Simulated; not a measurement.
**Run report: W₃B₂, band-structure calculation**

- system: W₃B₂ (R-3m, 5 atoms in the cell)
- method: DFT PBE, scalar-relativistic, plane waves, PAW, no spin polarisation

The structure was made by a generator, so it may or may not be a known phase. Figures and captions count atoms from 1; the log counts them from 0 in places.

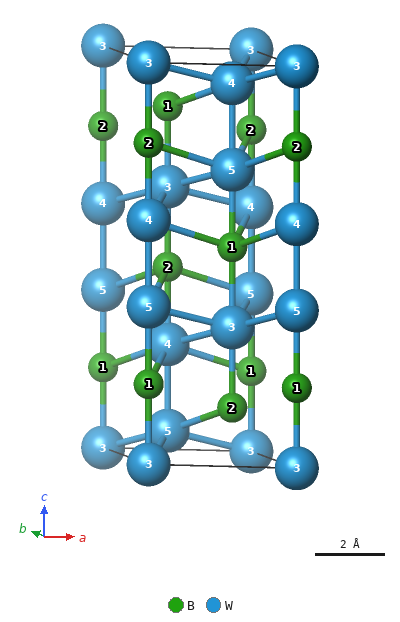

The input geometry (ball-and-stick view of the cell 3 times as large as that of the calculation, set on its symmetry axes, seen slightly off an axis; atoms are numbered from 1 in the order of the input). An atom can appear more than once, as a periodic image.

Results in brief:

| quantity | value |
| --- | --- |
| outcome | converged |
| space group (tolerance 0.01 Å) | R-3m (166) |
| electrons treated | 48 |
| free energy | −31461.5955 eV |
| Fermi energy | 17.945 eV |
| gap on the k-point mesh | none (metallic) |
| pressure | −0.01 GPa |
| largest force (length of the vector) | under 0.001 eV/Å |
| hardware | 1 thread of AMD EPYC (Zen 3), 189 GiB of memory available, shared host |
| wall time | 4.5 min |
| peak memory | 0.76 GiB |

Notes:

Spin–orbit coupling is left out, which matters for W.

Input:
```yaml
crystal:
  lattice:
    - [2.2105480264, 1.2762604981, 3.9283699329]
    - [-2.2105480264, 1.2762604981, 3.9283699329]
    - [0.0, -2.5525209962, 3.9283699329]
  atoms:
    - { symbol: B, position: [0.1997458964, 0.1997458964, 0.1997458964] }
    - { symbol: B, position: [0.8002541036, 0.8002541036, 0.8002541036] }
    - { symbol: W, position: [0.0, 0.0, 0.0] }
    - { symbol: W, position: [0.607533667, 0.607533667, 0.607533667] }
    - { symbol: W, position: [0.392466333, 0.392466333, 0.392466333] }
basis:
  ecutwfc: 420
kpoints:
  mp_grid: { grid: [12, 12, 12] }
  band_path:
    path:
      - [[0.0, 0.0, 0.0], [0.5, 0.5, 0.5], [0.76296737, 0.23703263, 0.5]]
      - [[0.5, -0.23703263, 0.23703263], [0.5, 0.0, 0.0], [0.0, 0.0, 0.0], [0.36851632, -0.36851632, 0.0]]
      - [[0.63148368, 0.0, 0.36851632], [0.5, 0.0, 0.5], [0.0, 0.0, 0.0]]
    npoints: 14
hamiltonian:
  xc: pbe
scf:
  occupations: { method: gaussian, width: 0.1 }
  n_extra_bands: 12
output:
  forces: true
  stress: true
  eigenvalues: true
  populations: true
  dos: { projected: true, de: 0.02, nscf_kmesh: { grid: [15, 15, 15] } }
  bader: true
  write_density: true
  write_potential: true
  elf: true
  volumetric_format: npy
```

Command:
```bash
dft run input.yaml --threads 1 --pin off --max-ram 2560MiB --backend cpu --events-out ev --progress --plain --runs-dir out
```

What the program printed:
```
scf.n_extra_bands = 12 over 24 filled bands (N_el = 48.0): the run solves 36 bands
Engine: dft, x86_64-unknown-linux-gnu
Pseudopotentials: kind: paw
Pseudopotential: B, paw, valence charge 3, recommended cutoff 420 eV (normal), B.paw
Pseudopotential: W, paw, valence charge 14, recommended cutoff 420 eV (normal), W.paw
Functional definition: PBE
  parameter kappa = 0.804
  parameter beta = 0.06672455060314922
  exchange = pbe_x(kappa = kappa, mu = beta*pi^2/3)
  correlation = pbe_c(beta = beta)
Crystal: 5 atoms, lattice volume = 66.497 Å³
Basis set: ecut = 420 eV, 1309 PW (Γ), exchange–correlation on 64×64×64 points (8 copies of the dense FFT grid, shifted against one another)
Bands: 36, of which v1, the nominal top of the filled ones, is band 24 counted from 1 (23 counted from 0)
Symmetry: 12 space group operations
Space group: R-3m (ITA 166), of the structure as read, at distance tolerance 4.1e-5 Å
k-points: 189 of 1728
Non-local potential: B, projectors of the file, l = 0: 2, l = 1: 2, l = 2: 1
Non-local potential: W, projectors of the file, l = 0: 3, l = 1: 2, l = 2: 2, l = 3: 1
PAW form: soft (Blöchl's): semilocal exchange-correlation on the pseudo side does not see the compensation charge
PAW one-centre angular grid: B, 110 points (default); XC on 64 Gauss nodes
PAW one-centre angular grid: W, 590 points (default); XC on 64 Gauss nodes
Initial density: superposition of atomic densities (neutral atoms: chi_scale 0, normalization atom), corrected by the library's trained network
Initial wavefunctions: pseudopotential atomic-orbital guess
Functional: x = pbe(κ = 0.804, μ = 0.2195149727645171), c = pbe(β = 0.06672455060314922)
SCF iter   1: F=—  HF=-31461.621826 eV  |F-HF|=—  |Δ(HF+E_count)|=         —  Δρ=1.05e-2  dr2=1.29e-1  ethr=1.77e-3  ⟨swp⟩=5.2  Hψ=28795  notcnv=0  defer=244
preconditioner: auto → Kerker (q_TF=auto, 2.584 Å⁻¹)  [metal: Δε(μ)=0.002 eV  Ē_g=7.513 eV  σ=0.100 eV  W_gap=0.01  n_scr=14 (ndim 8)  ℏωp=22.3 eV  f_vac=0.000  D(μ)=3.76/eV (n_scr^D=34)]
SCF iter   2: F=—  HF=-31461.604961 eV  |F-HF|=—  |Δ(HF+E_count)|=   1.69e-2  Δρ=6.12e-3  dr2=4.62e-2  ethr=2.68e-4  ⟨swp⟩=1.0  Hψ=8316  notcnv=0  defer=294
SCF iter   3: F=—  HF=-31461.595608 eV  |F-HF|=—  |Δ(HF+E_count)|=   9.35e-3  Δρ=5.83e-4  dr2=2.65e-4  ethr=9.62e-5  ⟨swp⟩=2.0  Hψ=7896  notcnv=0  defer=294
SCF iter   4: F=—  HF=-31461.595538 eV  |F-HF|=—  |Δ(HF+E_count)|=   7.00e-5  Δρ=1.09e-4  dr2=8.91e-6  ethr=5.53e-7  ⟨swp⟩=2.0  Hψ=8371  notcnv=0  defer=294
SCF iter   5: F=—  HF=-31461.595538 eV  |F-HF|=—  |Δ(HF+E_count)|=   9.09e-7  Δρ=2.36e-5  dr2=3.25e-7  ethr=1.86e-8  ⟨swp⟩=2.2  Hψ=8399  notcnv=0  defer=297
SCF iter   6: F=-31461.595538 eV  HF=-31461.595538 eV  |F-HF|=1.28e-9  |Δ(HF+E_count)|=   8.93e-9  Δρ=4.07e-6  dr2=8.82e-9  ethr=2.08e-10  ⟨swp⟩=13.1  Hψ=43445  notcnv=0
SCF 1 converged in 6 iterations: F = -31461.595538 eV  dr2 = 8.82e-9
  greatest PAW one-centre occupation: 1.000 electrons in one spin orbital (limit 2), on the W atom at site 2 (counted from 0), in its partial waves of l = 0
```

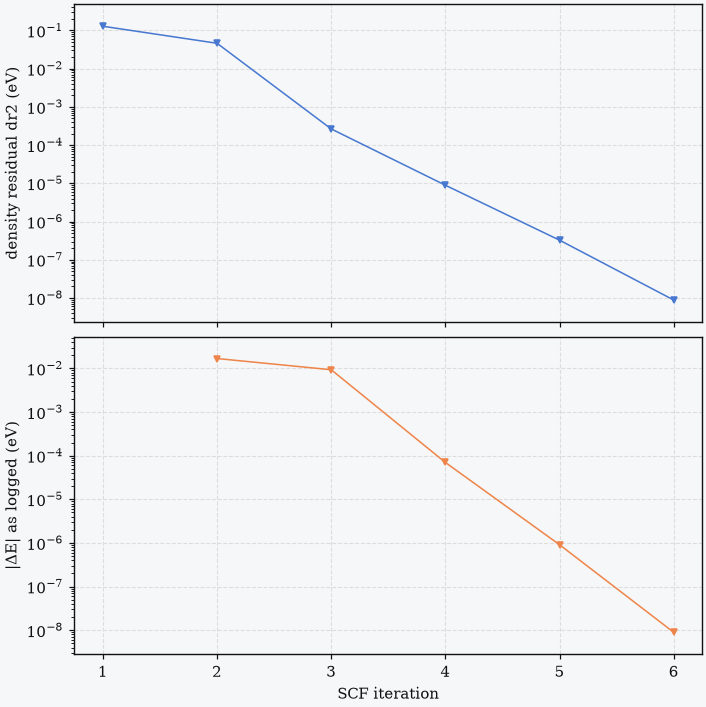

Convergence of the self-consistent field: density residual dr2 and size of the energy change against the SCF iteration. The residual falls at every step.

```
NSCF: frozen V_eff on 101 k-points
NSCF: frozen V_eff on 344 k-points
SCF converged after 6 iterations
Free energy (F): -31461.595538 eV
Harris-Foulkes:  -31461.595538 eV  (|F-HF|=1.28e-9)
Internal energy: -31461.576574 eV  (E = F + TS)
E sigma→0 (E₀):  -31461.586056 eV
Entropy (-TS):   -0.018964 eV (-3.793 meV/atom)
Fermi energy:    17.945500 eV
--- Per-component energies (eV) ---
  E_band       = -350.881569
  E_kinetic    = 1436.743972
  E_local      = -2511.274599  (includes V_loc(G=0)·N_el)
  E_nonlocal   = 28.963331
  E_hartree    = 931.689534
  E_xc         = -861.166500
  E_vxc        = -787.646764  (∫ρ·V_xc dr)
  E_paw        = -25845.182973  (= ΣΔE_a)
  E_vpaw       = -381.047895  (= ΣTr[D̂ρ^β])
  E_aug_tail   = -0.000164  (compensation charges beyond the density's cutoff)
  E_ewald      = -4641.349175
  E_smearing   = -0.018964  (= −TS)
  E_closure    = 0.000000  (closes the sum)
  Σ components = -31461.595538   (vs F -31461.595538, Δ=0.00e0)
--- Forces (eV/Å), atoms counted from 1 ---
  atom   1  B      0.00000000     0.00000000    -0.00017765
  atom   2  B      0.00000000    -0.00000000     0.00017765
  atom   3  W     -0.00000000     0.00000000     0.00000000
  atom   4  W     -0.00000000     0.00000000    -0.00032265
  atom   5  W      0.00000000    -0.00000000     0.00032265
  max |Σ_I F_I| component: 5.42e-20 eV/Å
--- Stress (GPa, compression-positive) ---
       -0.002464       0.000000       0.000000
        0.000000      -0.002464       0.000000
       -0.000000       0.000000      -0.017036
  P = ⅓ Tr σ = -0.0073 GPa (-0.073 kbar)
--- Band table (eV; the first three rows and the last of 189) ---
  k-point 0: bands = ["-55.8327", "-55.6034", "-55.5374", "-20.4909", "-20.4909", "-20.4573", "-20.1252", "-19.9941", "-19.9941", "-19.4699", "-19.4273", "-19.4273", "7.0413", "12.7333", "12.8453", "12.8453", "13.8600", "14.7335", "14.7335", "15.8663", "16.1648", "16.1648", "17.3710", "17.7805", "17.7805", "20.2848", "20.2848", "20.7930", "20.7930", "21.5353", "22.9979", "22.9979", "23.8125", "23.8125", "24.0685", "24.6921"]
  k-point 1: bands = ["-55.8301", "-55.6054", "-55.5380", "-20.5113", "-20.5050", "-20.4403", "-20.1457", "-19.9790", "-19.9473", "-19.4730", "-19.4478", "-19.4275", "7.1364", "12.3233", "12.8266", "13.2299", "13.7366", "14.7723", "14.8256", "15.9599", "16.0437", "16.1060", "17.3343", "17.7924", "17.8130", "20.2204", "20.3921", "20.7151", "20.8326", "21.5083", "22.7924", "22.8427", "23.4725", "23.9960", "24.1583", "25.0008"]
  k-point 2: bands = ["-55.8225", "-55.6114", "-55.5399", "-20.5460", "-20.5400", "-20.4086", "-20.1696", "-19.9414", "-19.8546", "-19.5256", "-19.4629", "-19.4282", "7.4140", "11.8433", "12.7911", "13.5032", "13.6590", "14.6471", "15.0613", "15.8097", "15.9645", "16.2438", "17.2835", "17.8185", "17.8703", "20.0556", "20.3098", "20.7054", "20.9776", "21.3184", "22.5562", "22.6043", "23.1223", "24.0760", "24.3399", "25.5704"]
  k-point 188: bands = ["-55.8190", "-55.6140", "-55.5409", "-20.4544", "-20.4544", "-20.3602", "-20.1135", "-20.0961", "-20.0961", "-19.5941", "-19.3598", "-19.3598", "9.2577", "10.1200", "13.9901", "13.9901", "14.0159", "14.0159", "14.0475", "14.2938", "16.2969", "16.2969", "17.1715", "17.1715", "17.6816", "20.4661", "20.4661", "20.8031", "20.8031", "21.2231", "21.2231", "21.6180", "23.1007", "23.6147", "24.3752", "24.3752"]
--- Löwdin populations: 5 sites ---
  site symbol       q [e]
     0      B      3.5709
     1      B      3.5709
     2      W     13.4627
     3      W     13.5721
     4      W     13.5721
  spilling = 0.005236 (of n_electrons = 48.000000)
--- Bader charges: 5 sites ---
  site symbol  charge [e]  shift [e]
     0      B     -0.4462     0.0004
     1      B     -0.4462     0.0004
     2      W      0.3332     0.0001
     3      W      0.2797     0.0004
     4      W      0.2796     0.0004
  estimated error of the sums over rays = 1.1e-3 e
```

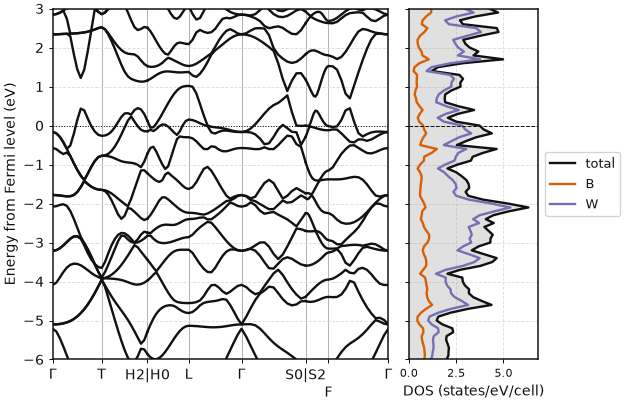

Band structure along Γ–T–H2|H0–L–Γ–S0|S2–F–Γ and density of states (projected on Löwdin-orthogonalised atomic shells), with energies from the Fermi level. Bands cross the Fermi level: a metal at this level of theory.

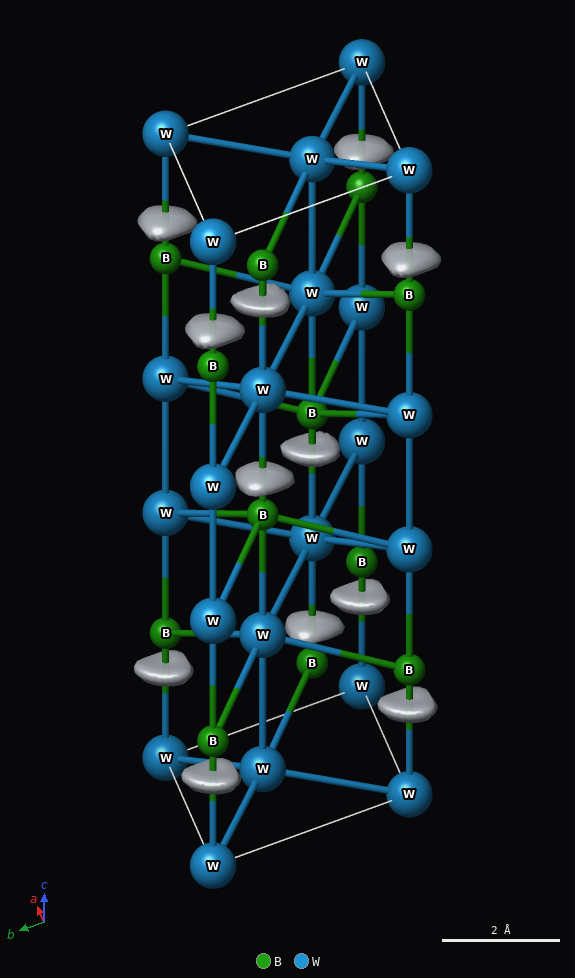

Isosurface of the ELF at 0.8 (grey), seen at an oblique angle. Only the valence region is drawn (cores and ρ < 0.01 e/Å³ removed). Sticks mark near contacts. The outline is the cell set on symmetry axes. Profiles from the grid: B–W (2.27 Å): the ELF is about 0.30 at the midpoint. W–W (2.53 Å): the ELF is about 0.45 at the midpoint; no localised pair between them. In a PAW calculation such maps are meaningful between the atoms, not at the nuclei.

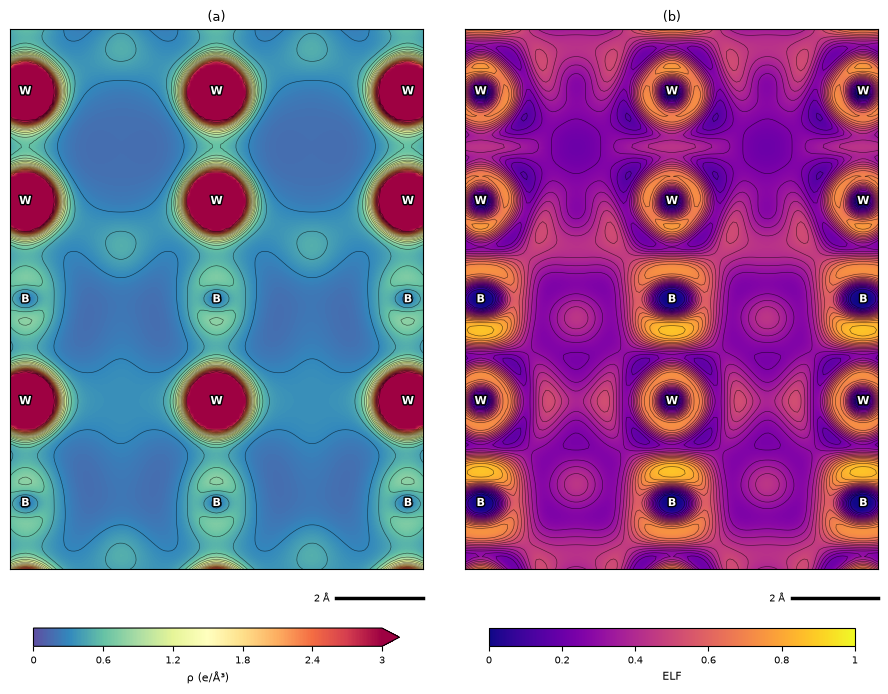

(a) valence charge density (pseudo); (b) ELF on the (100) plane of the conventional cell. The section cuts through B and W sites. B–W (2.27 Å): the density is about 0.58 e/Å³ at the midpoint; the ELF is about 0.30 at the midpoint. W–W (2.53 Å): ρ is about 0.61 e/Å³ halfway; the ELF is about 0.45 at the midpoint (no localised pair between them). B–W (2.35 Å): ρ is about 0.52 e/Å³ halfway; the ELF is about 0.40 at the midpoint. Away from the nuclei the density in this plane falls to 0.17 e/Å³ at its lowest. The ELF has a maximum of about 0.55 in the space between the atoms. The strong features right at W lie inside the PAW spheres (semicore, d or f shells) and say nothing about bonding.
